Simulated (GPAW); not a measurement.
C2H3B (charge −1): property calculation

The run: property calculation of C2H3B, charge −1, multiplicity 2. Method and program: PBE/real-space grid, UKS, scalar-relativistic datasets (GPAW 26.7.0).

The geometry comes from this level: GFN2-xTB.

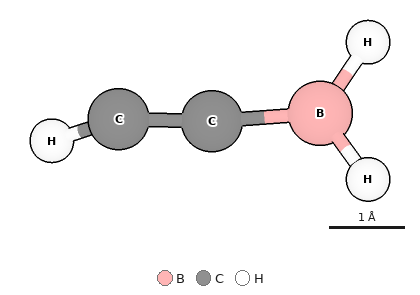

*The structure (ball-and-stick view, seen at a tilt).*

Input (C2H3B.py)
```python
from ase.io import read
from gpaw import GPAW

# Atomic positions
system = read("C2H3B.xyz")
system.center(vacuum=5.5)
system.set_initial_magnetic_moments([0.333333, 0.333333, 0.333333, 0.0, 0.0, 0.0])

# Ground state
calc = GPAW(mode="fd",
            occupations={"name": "fermi-dirac", "width": 0.0, "fixmagmom": True},
            xc="PBE",
            symmetry="off",
            maxiter=150,
            charge=-1,
            h=0.18,
            txt="-")
system.calc = calc

energy = system.get_potential_energy()
print(f"Energy = {energy:.5f} eV")
forces = system.get_forces()
print("Forces (eV/Ang)")
for symbol, f in zip(system.symbols, forces):
    print(f'{symbol:2} {f[0]:9.4f} {f[1]:9.4f} {f[2]:9.4f}')
print("Moments:", system.get_magnetic_moments().round(3))
```

File C2H3B.xyz
```
6

B     -0.791940     0.490860    -0.562860
C      0.278910    -0.170930     0.184940
C      1.317630    -0.705910     0.621920
H     -1.626060    -0.143190    -1.186300
H     -0.929720     1.701840    -0.551890
H      1.751180    -1.172680     1.494200
```

Run on 1 thread of Intel Xeon (Granite Rapids), 192 GiB of memory available, shared host.

Command:
```bash
python C2H3B.py
```

The program's output
```
__  _  _
 | _ |_)|_||  |
 |__||  | ||/\| - 26.7.0

units:  Angstrom and eV
cores:  1
OpenMP: False

Versions:
  Python: 3.12.14
  ASE:    3.29.0
  Numpy:  2.5.5
  Scipy:  1.18.1
  Libxc:  7.0.0

        _gpaw.cpython-312-x86_64-linux-gnu.so

Input parameters:
  mode=FD(),
  charge=-1,
  h=0.18,
  maxiter=150,
  occupations=Occupations(name='fermi-dirac', width=0.0, fixmagmom=True),
  symmetry=Symmetry(point_group=False, time_reversal=False),
  xc=XC(name='PBE')

Diagonalizing LCAO Hamiltonian
Converting LCAO to fd mode
          .----------------------------------.
         /|                                  |
        / |                                  |
       /  |                                  |
      /   |                                  |
     /    |                                  |
    /     |                                  |
   /      |                                  |
  /       |                                  |
 *        |                                  |
 |        |                                  |
 |        |                                  |
 |        |               H                  |
 |        |           HC C                   |
 |        |          B                       |
 |        |        H                         |
 |        |                                  |
 |        .----------------------------------.
 |       /                                  /
 |      /                                  /
 |     /                                  /
 |    /                                  /
 |   /                                  /
 |  /                                  /
 | /                                  /
 |/                                  /
 *----------------------------------*

Atoms  # Å, Bohr magnetons
|   | symbol |        x |        y |        z |    initial magnetic moments |
|---|--------|----------|----------|----------|-----------------------------|
| 0 |      B | 6.334120 | 7.163540 | 6.123440 | ( 0.0000,  0.0000,  0.3333) |
| 1 |      C | 7.404970 | 6.501750 | 6.871240 | ( 0.0000,  0.0000,  0.3333) |
| 2 |      C | 8.443690 | 5.966770 | 7.308220 | ( 0.0000,  0.0000,  0.3333) |
| 3 |      H | 5.500000 | 6.529490 | 5.500000 | ( 0.0000,  0.0000,  0.0000) |
| 4 |      H | 6.196340 | 8.374520 | 6.134410 | ( 0.0000,  0.0000,  0.0000) |
| 5 |      H | 8.877240 | 5.500000 | 8.180500 | ( 0.0000,  0.0000,  0.0000) |

Unit cell  # Å
| periodic |         x |         y |         z |   lengths |    angles |
|----------|-----------|-----------|-----------|-----------|-----------|
|       no | 14.377240 |  0.000000 |  0.000000 | 14.377240 | 90.000000 |
|       no |  0.000000 | 13.874520 |  0.000000 | 13.874520 | 90.000000 |
|       no |  0.000000 |  0.000000 | 13.680500 | 13.680500 | 90.000000 |

Number of symmetries: 1
Symmetry operations  # r_c * U_cc + t_c -> r_c
|   | kind |            matrix            |
|---|------|------------------------------|
| 0 |  E   |  1, 0, 0,  0, 1, 0,  0, 0, 1 |

BZ-sampling:
  Number of BZ points: 1
  Number of IBZ points: 1

  Monkhorst-Pack size: [1, 1, 1]
  Monkhorst-Pack shift: [0, 0, 0]

K-points  # in reciprocal-cell coordinates
|   |                                coordinates |     weight |
|---|--------------------------------------------|------------|
| 0 | (  0.00000000,   0.00000000,   0.00000000) | 1.00000000 |

Uniform wave function grid shape: (np.int64(79), np.int64(75), np.int64(75))
Spin-components: 2 (collinear spins)
Bands:           14
Projectors:      24
Spin-degeneracy: 1
Datatype:        float64

  Storage: CPU
  Wave functions: 99_540_000 bytes (99_540_000 per core)

Parallelization:
  kpt:    1
  domain: 1
  band:   1

Density:
  Valence electrons: 14.0
  Components: 2
  Grid points: [80 76 76]
  Charge: -1.0  # |e|

Potential:
  Grid points: [80 76 76]

species:
  B:
    name:    Boron
    Z:       5.0
    valence: 3
    core:    2
    charge:  0.0  # [|e|]
    file:    B.PBE.gz
    compensation charges:
      type: gauss
      rc: 0.20  # [Å]
      lmax: 2
    cutoffs:
      filter: 1.14  # [Å]
      core: 1.38  # [Å]
    projectors
    | kind |    occ | energy [eV] | rcut [Å] |
    |------|--------|-------------|----------|
    |   2s |  2.000 |      -9.443 |    0.635 |
    |   2p |  1.000 |      -3.606 |    0.635 |
    |    s |        |      17.768 |    0.635 |
    |    p |        |      23.605 |    0.635 |
    |    d |        |       0.000 |    0.635 |

    Using partial waves for B as LCAO basis

  C:
    name:    Carbon
    Z:       6.0
    valence: 4
    core:    2
    charge:  0.0  # [|e|]
    file:    C.PBE.gz
    compensation charges:
      type: gauss
      rc: 0.20  # [Å]
      lmax: 2
    cutoffs:
      filter: 1.14  # [Å]
      core: 1.14  # [Å]
    projectors
    | kind |    occ | energy [eV] | rcut [Å] |
    |------|--------|-------------|----------|
    |   2s |  2.000 |     -13.751 |    0.635 |
    |   2p |  2.000 |      -5.284 |    0.635 |
    |    s |        |      13.461 |    0.635 |
    |    p |        |      21.927 |    0.635 |
    |    d |        |       0.000 |    0.635 |

    Using partial waves for C as LCAO basis

  H:
    name:    Hydrogen
    Z:       1.0
    valence: 1
    core:    0
    charge:  0.0  # [|e|]
    file:    H.PBE.gz
    compensation charges:
      type: gauss
      rc: 0.15  # [Å]
      lmax: 2
    cutoffs:
      filter: 0.85  # [Å]
      core: 0.53  # [Å]
    projectors
    | kind |    occ | energy [eV] | rcut [Å] |
    |------|--------|-------------|----------|
    |   1s |  1.000 |      -6.494 |    0.476 |
    |    s |        |      20.717 |    0.476 |
    |    p |        |       0.000 |    0.476 |

    Using partial waves for H as LCAO basis

Reference energy: -2762.216285  # eV

eigensolver:
  PPCG
  Converge bands: occupied
  niter=2

density mixing:
  MSR1-Mixer
  Pratt-step length: 0.05
  Maximum mixing coefficient: 0.75
  Old densities: 10
  SVD Regularization: 0.005
  Good broyden scale: 1.0
  Trust region scale: 1.0
  Backstep threshold: 4.0
  History deletion threshold: 6.0
  Fourier metric: weight=20.0, sigma=0.015

occupation numbers:
  Fixed magnetic moment: 1.000
  # Zero width

FastPoissonSolver using
    Stencil: 6*3+1=19 point O(h^6) finite-difference Laplacian
    FFT axes: []
    FST axes: [np.int64(1), np.int64(2), np.int64(0)]

xc functional:
  name: PBE with 2 nearest neighbor stencil
interpolation: tri-quintic # 5. degree polynomial

Initialization done in: 6.127 s

convergence criteria:
- Maximum [total energy] change in last 3 cyles: 0.0005 eV / valence electron
- Maximum integral of absolute [dens]ity change: 0.0001 electrons / valence electron
- Maximum integral of absolute [eigenst]ate change: 4e-08 eV^2 / valence electron
maximum number of iterations: 150

SCF iterations
|iter     |     time |      energy | eigst |  dens |  magmom |
|---------|----------|-------------|-------|-------|---------|
|iter:   1| 00:00:09 |  -34.374377 | +1.24 |       |  +0.9942|
|iter:   2| 00:00:14 |  -34.202491 | +0.01 | -0.58 |  +0.9945|
|iter:   3| 00:00:19 |  -33.167364 | +0.59 | -0.61 |  +0.9987|
|iter:   4| 00:00:24 |  -33.185823 | -0.10 | -1.14 |  +0.9992|
|iter:   5| 00:00:28 |  -33.203872 | -0.93 | -1.43 |  +0.9998|
|iter:   6| 00:00:33 |  -33.206395 | -1.30 | -1.81 |  +0.9999|
|iter:   7| 00:00:37 |  -33.208234c| -1.83 | -2.01 |  +1.0000|
|iter:   8| 00:00:42 |  -33.209222c| -2.05 | -2.33 |  +1.0000|
|iter:   9| 00:00:46 |  -33.209606c| -2.38 | -2.76 |  +1.0000|
|iter:  10| 00:00:51 |  -33.209814c| -2.61 | -2.93 |  +1.0000|
|iter:  11| 00:00:55 |  -33.209925c| -2.89 | -3.34 |  +1.0000|
|iter:  12| 00:01:00 |  -33.209983c| -3.15 | -3.37 |  +1.0000|
|iter:  13| 00:01:05 |  -33.210011c| -3.37 | -3.68 |  +1.0000|
|iter:  14| 00:01:09 |  -33.210033c| -3.70 | -3.69 |  +1.0000|
|iter:  15| 00:01:14 |  -33.210036c| -3.83 | -3.62 |  +1.0000|
|iter:  16| 00:01:18 |  -33.210027c| -4.05 | -3.91 |  +1.0000|
|iter:  17| 00:01:23 |  -33.210046c| -4.34 | -3.36 |  +1.0000|
|iter:  18| 00:01:27 |  -33.210048c| -4.73 | -3.88 |  +1.0000|
|iter:  19| 00:01:32 |  -33.210048c| -4.98 | -3.76 |  +1.0000|
|iter:  20| 00:01:36 |  -33.210049c| -5.28 | -3.86 |  +1.0000|
|iter:  21| 00:01:41 |  -33.210049c| -5.53 | -3.73 |  +1.0000|
|iter:  22| 00:01:44 |  -33.210049c| -5.80 | -3.68 |  +1.0000|
|iter:  23| 00:01:48 |  -33.210046c| -5.55 | -3.73 |  +1.0000|
|iter:  24| 00:01:53 |  -33.210044c| -5.81 | -4.01c|  +1.0000|
|iter:  25| 00:01:57 |  -33.210043c| -6.13 | -4.47c|  +1.0000|
|iter:  26| 00:02:01 |  -33.210044c| -6.49 | -4.54c|  +1.0000|
|iter:  27| 00:02:05 |  -33.210044c| -6.86 | -5.18c|  +1.0000|
|iter:  28| 00:02:09 |  -33.210044c| -7.16 | -5.41c|  +1.0000|
|iter:  29| 00:02:13 |  -33.210044c| -7.42c| -5.54c|  +1.0000|

Converged in 29 steps
SCF loop duration: 126.282 s (4.355 s/step)
Energy contributions relative to reference atoms: (reference = -2762.216285)

Energy contributions:
  Kinetic:          34.219633
  Coulomb:         -33.055370
  Zero:              0.188678
  External:          0.000000
  Xc:              -34.562985
  Entropy:           0.000000
  Spinorbit:         0.000000
  ----------------------------
  Free energy:     -33.210044
  Extrapolated:    -33.210044

dipole moment: (-7.053756, -6.777046, -6.456655)  # |e|*Ang

Total magnetic moment: (0.000000, 0.000000, 0.999999)

Local magnetic moments
|        x |        y |         z |
|----------|----------|-----------|
| 0.000000 | 0.000000 |  0.091926 |  # B    0
| 0.000000 | 0.000000 | -0.015712 |  # C    1
| 0.000000 | 0.000000 |  0.110871 |  # C    2
| 0.000000 | 0.000000 | -0.005638 |  # H    3
| 0.000000 | 0.000000 | -0.005658 |  # H    4
| 0.000000 | 0.000000 |  0.008416 |  # H    5

Fermi levels: 1.736, 2.786
Eigenvalues  # (at kpt = [0.000, 0.000, 0.000])
| band index |      eig [eV] | occ [0-1] |      eig [eV] | occ [0-1] |
|------------|---------------|-----------|---------------|-----------|
|          0 |       -12.683 |     1.000 |       -12.543 |     1.000 |
|          1 |        -8.291 |     1.000 |        -7.969 |     1.000 |
|          2 |        -6.324 |     1.000 |        -6.075 |     1.000 |
|          3 |        -3.572 |     1.000 |        -3.430 |     1.000 |
|          4 |        -2.897 |     1.000 |        -2.807 |     1.000 |
|          5 |        -1.846 |     1.000 |        -1.348 |     1.000 |
|          6 |        -0.778 |     1.000 |        -0.690 |     1.000 |
|          7 |         1.736 |     1.000 |         2.786 |     0.000 |
|          8 |         2.783 |     0.000 |         3.054 |     0.000 |
|          9 |         3.048 |     0.000 |         3.355 |     0.000 |
|         10 |         3.151 |     0.000 |         3.418 |     0.000 |
|         11 |         3.243 |     0.000 |         3.488 |     0.000 |
|         12 |         3.556 |     0.000 |         3.786 |     0.000 |
|         13 |         3.599 |     0.000 |         3.860 |     0.000 |

Gap: 2.427 eV
Transition (v -> c):
  (s=1, k=0, n=6, [0.00, 0.00, 0.00]) -> (s=0, k=0, n=7, [0.00, 0.00, 0.00])
No difference between direct/indirect transitions
vacuum-level: 0.000  # V
Energy = -33.21004 eV

Forces  # eV/Ang
|        x |        y |        z |
|----------|----------|----------|
| -0.82149 |  0.37706 | -0.26882 |  # B    0
|  0.01168 |  0.12018 | -0.38576 |  # C    1
|  0.56514 | -0.43747 |  0.58750 |  # C    2
|  0.02240 | -0.04934 | -0.01147 |  # H    3
|  0.04659 |  0.01777 |  0.01818 |  # H    4
|  0.15703 | -0.07341 |  0.05973 |  # H    5

Force computation time: 0.077  # s
Forces (eV/Ang)
B    -0.8215    0.3771   -0.2688
C     0.0117    0.1202   -0.3858
C     0.5651   -0.4375    0.5875
H     0.0224   -0.0493   -0.0115
H     0.0466    0.0178    0.0182
H     0.1570   -0.0734    0.0597
Moments: [ 0.092 -0.016  0.111 -0.006 -0.006  0.008]
```

Results in brief

```json
{"quantity": "outcome", "value": "converged"}
{"quantity": "energy relative to the program's reference atoms", "value": "−33.2100 eV"}
{"quantity": "largest force", "value": "0.943 eV/Å"}
{"quantity": "wall time", "value": "2.2 min"}
{"quantity": "peak memory", "value": "1.6 GiB"}
```

The record of the run, not the program, notes: highest occupied level above vacuum.
